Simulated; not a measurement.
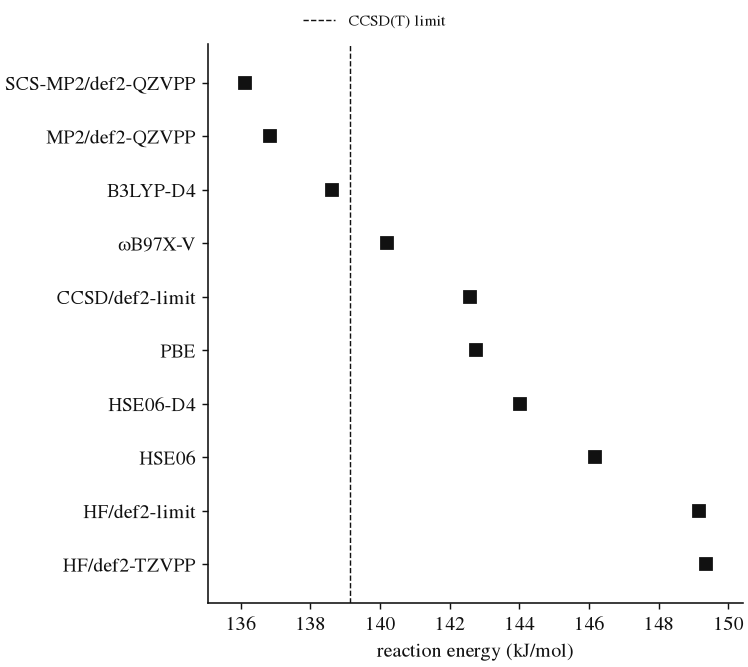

Electronic reaction energy of CH₆BClSi (CB[SiH2]Cl) → CH₆BClSi (BC([SiH3])Cl) (SMILES in brackets) at several levels (functionals in def2-TZVPP unless a basis is named), isolated molecules at PBE0-D4 triple-zeta geometries, minima by their frequencies, no zero-point or thermal terms. The line is frozen-core CCSD(T) at the basis limit (MP2 extrapolated from triple and quadruple zeta, plus CCSD(T) less MP2 in a smaller set). No dispersion term is added to PBE and HSE06. The distance of SCS-MP2/def2-QZVPP and MP2/def2-QZVPP to the limit includes basis error.

What do zero-point energy and temperature add?

Zero-point change −8.4 kJ/mol; at 298.15 K and 1 bar the CCSD(T) limit plus thermal terms gives an enthalpy of reaction of 129.5 and a free energy of 134.9 kJ/mol (harmonic PBE0-D4 modes, ideal gas).

Give the values.

```tsv
level	kJ/mol	less CCSD(T) limit
SCS-MP2/def2-QZVPP	136.1	−3.0
MP2/def2-QZVPP	136.8	−2.3
B3LYP-D4	138.6	−0.5
ωB97X-V	140.2	1.0
CCSD/def2-limit	142.6	3.4
PBE	142.8	3.6
HSE06-D4	144.0	4.9
HSE06	146.2	7.0
HF/def2-limit	149.2	10.0
HF/def2-TZVPP	149.4	10.2
CCSD(T) limit	139.2	0.0
```

Note: one conformer of each flexible molecule.
